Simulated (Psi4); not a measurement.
Single-point calculation of AlNH4O2

System: AlNH4O2, SMILES [NH2][Al]([OH])[OH].
Method: MP2/cc-pVTZ, RHF (Psi4 1.11).

The geometry comes from this level: PBE0-D4/def2-TZVP.

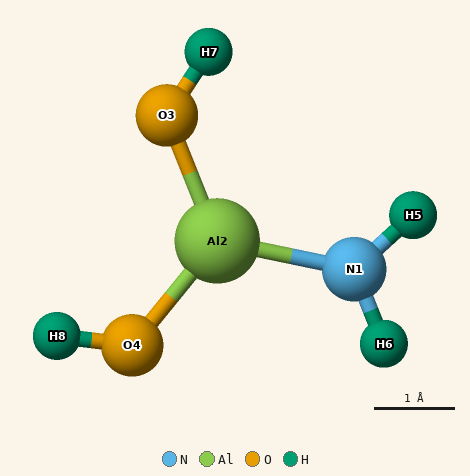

*The structure as given in the input (ball-and-stick view, seen on its broad side; atoms are numbered from 1 in the order of the input). Sticks mark near contacts.*

Bond lengths as drawn: Al–N 1.76 Å, Al–O 1.69 Å, H–N 1.01 Å and H–O 0.95 to 0.96 Å.

### Summary

```csv
quantity,value
outcome,converged
total energy,−449.460081 hartree
SCF energy,−448.680599 hartree
MP2 energy,−449.460081 hartree
correlation energy,−0.779482 hartree
basis functions,180
HOMO of the SCF reference,−10.81 eV
LUMO of the SCF reference,2.70 eV
hardware,"1 thread of Intel Xeon (Granite Rapids), 12 GiB of memory available, shared host"
wall time,2.7 s
peak memory,0.39 GiB
```

### Notes

These settings are looser than, or depart from, a standard set-up, so the numbers are not reference values for this system.

### Input file (calc.inp)
```
memory 1600 mb

molecule {
  0 1
  N     -0.453400     1.370900     0.159000
  Al     0.021900    -0.314300    -0.015200
  O      1.569400    -0.806100    -0.500900
  O     -1.140100    -1.496100     0.324200
  H      0.132800     2.170000    -0.009000
  H     -1.372600     1.662000     0.447700
  H      2.287000    -0.213800    -0.712700
  H     -0.952800    -2.429800     0.251200
  symmetry c1
}

set basis cc-pVTZ
set puream true
set scf_type df
set num_frozen_docc 8
set d_convergence 0.01
set e_convergence 0.01

energy("mp2")
```

Run as:
```bash
psi4 -n 1 calc.inp calc.out
```

### The program's output
```
Psi4 1.11 release

   => Loading Basis Set <=

    Name: CC-PVTZ
    Role: ORBITAL
    Keyword: BASIS

         ---------------------------------------------------------
                                   SCF
                              RHF Reference
                        1 Threads,   1525 MiB Core
         ---------------------------------------------------------

  ==> Geometry <==

    Molecular point group: c1
    Full point group: C1

    Geometry (in Angstrom), charge = 0, multiplicity = 1:

       Center              X                  Y                   Z               Mass
    ------------   -----------------  -----------------  -----------------  -----------------
         N           -0.469030749600     1.694372976960     0.172413421096    14.003074004430
         AL           0.006269250400     0.009172976960    -0.001786578904    26.981538530000
         O            1.553769250400    -0.482627023040    -0.487486578904    15.994914619570
         O           -1.155730749600    -1.172627023040     0.337613421096    15.994914619570
         H            0.117169250400     2.493472976960     0.004413421096     1.007825032230
         H           -1.388230749600     1.985472976960     0.461113421096     1.007825032230
         H            2.271369250400     0.109672976960    -0.699286578904     1.007825032230
         H           -0.968430749600    -2.106327023040     0.264613421096     1.007825032230

  Running in c1 symmetry.

  Rotational constants: A =      0.21942  B =      0.20609  C =      0.10627 [cm^-1]
  Rotational constants: A =   6578.05369  B =   6178.38995  C =   3185.98051 [MHz]
  Nuclear repulsion =  161.698701551251048

  Charge       = 0
  Multiplicity = 1
  Electrons    = 40
  Nalpha       = 20
  Nbeta        = 20

  ==> Algorithm <==

  SCF Algorithm Type is DF.
  DIIS enabled.
  MOM disabled.
  Fractional occupation disabled.
  Guess Type is SAD.
  Energy threshold   = 1.00e-02
  Density threshold  = 1.00e-02
  Integral threshold = 1.00e-12

  ==> Primary Basis <==

  Basis Set: CC-PVTZ
    Blend: CC-PVTZ
    Number of shells: 66
    Number of basis functions: 180
    Number of Cartesian functions: 204
    Spherical Harmonics?: true
    Max angular momentum: 3

   => Loading Basis Set <=

    Name: (CC-PVTZ AUX)
    Role: JKFIT
    Keyword: DF_BASIS_SCF

  ==> Integral Setup <==

  DFHelper Memory: AOs need 0.118 GiB; user supplied 1.118 GiB.
  SCF_SUBTYPE=INCORE selected. In-core MEM_DF algorithm will be used.
  Using in-core AOs.

  ==> MemDFJK: Density-Fitted J/K Matrices <==

    J tasked:                   Yes
    K tasked:                   Yes
    wK tasked:                   No
    Memory [MiB]:              1144
    Algorithm:                 Core
    Schwarz Cutoff:           1E-12
    Mask sparsity (%):       5.3025
    Fitting Condition:        1E-10

   => Auxiliary Basis Set <=

  Basis Set: (CC-PVTZ AUX)
    Blend: CC-PVTZ-JKFIT
    Number of shells: 152
    Number of basis functions: 478
    Number of Cartesian functions: 573
    Spherical Harmonics?: true
    Max angular momentum: 4

  Minimum eigenvalue in the overlap matrix is 1.3206155630E-03.
  Reciprocal condition number of the overlap matrix is 2.1683995236E-04.
    Using symmetric orthogonalization.

  ==> Pre-Iterations <==

  SCF Guess: Superposition of Atomic Densities via on-the-fly atomic UHF (no occupation information).

   -------------------------
    Irrep   Nso     Nmo
   -------------------------
     A        180     180
   -------------------------
    Total     180     180
   -------------------------

  ==> Iterations <==

                           Total Energy        Delta E     RMS |[F,P]|

   @DF-RHF iter SAD:  -447.11042956133741   -4.47110e+02   0.00000e+00
   @DF-RHF iter   1:  -448.39685012534579   -1.28642e+00   4.76577e-03 ADIIS/DIIS
   @DF-RHF iter   2:  -448.57426123328321   -1.77411e-01   3.14487e-03 ADIIS/DIIS
   @DF-RHF iter   3:  -448.67953596422967   -1.05275e-01   2.17534e-04 ADIIS/DIIS
   @DF-RHF iter   4:  -448.68059867899314   -1.06271e-03   8.44149e-05 DIIS
  Energy and wave function converged.

  ==> Post-Iterations <==

    Orbital Energies [Eh]
    ---------------------

    Doubly Occupied:

       1A    -58.451583     2A    -20.531085     3A    -20.525681
       4A    -15.513117     5A     -4.867735     6A     -3.184435
       7A     -3.183115     8A     -3.182509     9A     -1.302386
      10A     -1.290573    11A     -1.101579    12A     -0.687639
      13A     -0.663832    14A     -0.632109    15A     -0.568538
      16A     -0.512305    17A     -0.507743    18A     -0.504535
      19A     -0.483204    20A     -0.397416

    Virtual:

      21A      0.099355    22A      0.138454    23A      0.153863
      24A      0.165800    25A      0.199336    26A      0.214320
      27A      0.235302    28A      0.260481    29A      0.326436
      30A      0.344551    31A      0.352256    32A      0.372116
      33A      0.385624    34A      0.402419    35A      0.453745
      36A      0.544843    37A      0.580586    38A      0.620295
      39A      0.672092    40A      0.677380    41A      0.698591
      42A      0.722779    43A      0.728912    44A      0.797563
      45A      0.802941    46A      0.830650    47A      0.845912
      48A      0.853094    49A      0.857717    50A      0.890914
      51A      0.900006    52A      0.917543    53A      0.937395
      54A      0.960124    55A      0.967963    56A      0.995166
      57A      0.996622    58A      1.030286    59A      1.048495
      60A      1.070228    61A      1.110683    62A      1.126446
      63A      1.189807    64A      1.191985    65A      1.221975
      66A      1.295754    67A      1.336728    68A      1.375919
      69A      1.402837    70A      1.434161    71A      1.466392
      72A      1.556426    73A      1.585799    74A      1.617689
      75A      1.649434    76A      1.692117    77A      1.730240
      78A      1.808189    79A      1.811561    80A      1.985384
      81A      2.038013    82A      2.066566    83A      2.110020
      84A      2.143146    85A      2.183585    86A      2.243589
      87A      2.286522    88A      2.321807    89A      2.394615
      90A      2.421694    91A      2.530448    92A      2.541758
      93A      2.616266    94A      2.684278    95A      2.785285
      96A      2.931996    97A      3.032971    98A      3.150016
      99A      3.307492   100A      3.336025   101A      3.454111
     102A      3.463965   103A      3.495257   104A      3.561277
     105A      3.569966   106A      3.576441   107A      3.583406
     108A      3.596959   109A      3.613783   110A      3.801699
     111A      3.826936   112A      3.887508   113A      3.930855
     114A      3.944361   115A      4.055809   116A      4.061026
     117A      4.117959   118A      4.132948   119A      4.144614
     120A      4.190566   121A      4.201373   122A      4.220728
     123A      4.227306   124A      4.266766   125A      4.271230
     126A      4.317674   127A      4.403183   128A      4.444601
     129A      4.512132   130A      4.567892   131A      4.574041
     132A      4.583919   133A      4.591218   134A      4.731010
     135A      4.761564   136A      4.812854   137A      4.940657
     138A      4.941135   139A      5.007575   140A      5.090197
     141A      5.153090   142A      5.239885   143A      5.344155
     144A      5.410858   145A      5.445116   146A      5.628187
     147A      5.650080   148A      5.654651   149A      5.677301
     150A      5.853196   151A      5.890319   152A      5.916839
     153A      5.918104   154A      5.938075   155A      5.970363
     156A      6.108889   157A      6.121184   158A      6.137110
     159A      6.331488   160A      6.525700   161A      6.932501
     162A      6.998630   163A      7.050844   164A      7.054168
     165A      7.062411   166A      7.076399   167A      7.084782
     168A      7.112713   169A      7.147481   170A      7.172304
     171A      7.204038   172A      7.267169   173A      7.377242
     174A      7.577531   175A      7.626133   176A      7.782242
     177A      7.908449   178A     11.757095   179A     12.062341
     180A     12.736845

    Final Occupation by Irrep:
              A
    DOCC [    20 ]
    NA   [    20 ]
    NB   [    20 ]

  @DF-RHF Final Energy:  -448.68059867899314

   => Energetics <=

    Nuclear Repulsion Energy =            161.6987015512510482
    One-Electron Energy =                -944.5801417404361473
    Two-Electron Energy =                 334.2008415101919923
    Total Energy =                       -448.6805986789931353

Computation Completed

Properties will be evaluated at   0.000000,   0.000000,   0.000000 [a0]

Properties computed using the SCF density matrix

 Multipole Moments:

 ------------------------------------------------------------------------------------
     Multipole            Electronic (a.u.)      Nuclear  (a.u.)        Total (a.u.)
 ------------------------------------------------------------------------------------

 L = 1.  Multiply by 2.5417464519 to convert [e a0] to [Debye]
 Dipole X            :          0.3824617            0.0273444            0.4098061
 Dipole Y            :         -1.7669857            2.3056909            0.5387052
 Dipole Z            :         -0.1469469            0.0293604           -0.1175865
 Magnitude           :                                                    0.6870014

 ------------------------------------------------------------------------------------

	total time  =          2 seconds =       0.03 minutes

  //>>>>>>>>>>>>>>>>>>>>>>>>>>>>>>>>>>>//
  //               DFMP2               //
  //<<<<<<<<<<<<<<<<<<<<<<<<<<<<<<<<<<<//

   => Loading Basis Set <=

    Name: (CC-PVTZ AUX)
    Role: RIFIT
    Keyword: DF_BASIS_MP2

	 --------------------------------------------------------
	                          DF-MP2
	      2nd-Order Density-Fitted Moller-Plesset Theory
	              RMP2 Wavefunction,   1 Threads

	 --------------------------------------------------------

   => Auxiliary Basis Set <=

  Basis Set: (CC-PVTZ AUX)
    Blend: CC-PVTZ-RI
    Number of shells: 141
    Number of basis functions: 485
    Number of Cartesian functions: 599
    Spherical Harmonics?: true
    Max angular momentum: 4

	 --------------------------------------------------------
	                 NBF =   180, NAUX =   485
	 --------------------------------------------------------
	   CLASS    FOCC     OCC    AOCC    AVIR     VIR    FVIR
	   PAIRS       8      20      12     160     160       0
	 --------------------------------------------------------

	-----------------------------------------------------------
	 ==================> DF-MP2 Energies <====================
	-----------------------------------------------------------
	 Reference Energy          =    -448.6805986789931353 [Eh]
	 Singles Energy            =      -0.0000000000000000 [Eh]
	 Same-Spin Energy          =      -0.1945934258182951 [Eh]
	 Opposite-Spin Energy      =      -0.5848889841825056 [Eh]
	 Correlation Energy        =      -0.7794824100008007 [Eh]
	 Total Energy              =    -449.4600810889939453 [Eh]
	-----------------------------------------------------------
	 ================> DF-SCS-MP2 Energies <==================
	-----------------------------------------------------------
	 SCS Same-Spin Scale       =       0.3333333333333333 [-]
	 SCS Opposite-Spin Scale   =       1.2000000000000000 [-]
	 SCS Same-Spin Energy      =      -0.0648644752727650 [Eh]
	 SCS Opposite-Spin Energy  =      -0.7018667810190067 [Eh]
	 SCS Correlation Energy    =      -0.7667312562917717 [Eh]
	 SCS Total Energy          =    -449.4473299352849267 [Eh]
	-----------------------------------------------------------

	total time  =          0 seconds =       0.00 minutes

    Psi4 run time: 0:00:01.95
```

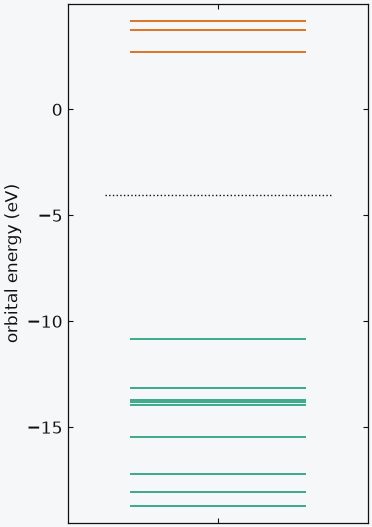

*Orbital energies near the frontier (SCF reference); the dotted line parts filled from empty levels, and levels within 0.02 eV of each other stand side by side.*

Highest filled −10.81 eV, lowest empty 2.70 eV, 13.51 eV apart.
